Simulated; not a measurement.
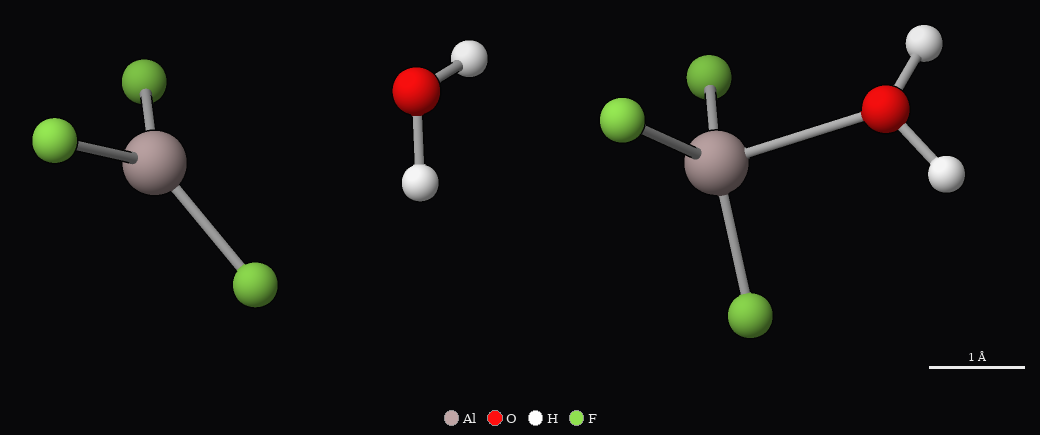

Two geometries of AlH$_{2}$OF$_{3}$, drawn at one scale. One is the start of a relaxation, the other its converged end. The picture is a ball-and-stick view, seen from a free direction.

Theory: RHF/def2-SVP. (no spin polarisation; force threshold 0.03 eV/Å; at most 50 steps)

Question: Which one is relaxed?

Answer: The right one is the relaxed one. The run was meant to prepare an end point of a later path (reaction) calculation, from a guessed geometry; whether the relaxed structure still is that end point isn't judged here. After 8 accepted moves (9 points after the start) the energy has fallen by 25.1 kcal/mol. The largest force component goes from 1.2 to 0.029 eV/Å. The line search rejected the trial step at point 8 of the run, counted from 0. The largest move after the best rigid fit is that of an H atom, 0.70 Å. Largest moves by element: H 0.70 Å, O 0.59 Å, F 0.55 Å, Al 0.45 Å. Some distances before and after: Al–O 2.957 → 1.942 Å, H–O 0.971 → 0.951 Å, Al–F 1.629 → 1.646 Å, Al–F 1.667 → 1.654 Å. New bonds form, among them: Al–O (2.96 → 1.94 Å). Bond angles that change, for instance: F–Al–F 121.2° → 117.0°, H–O–H 105.3° → 109.4°, F–Al–F 119.4° → 117.1°. The run took 11 s on 1 thread of Arm Neoverse V2, with other jobs on the host, peak memory 0.15 GiB.

Limits of the set-up: Hartree-Fock leaves out electron correlation.
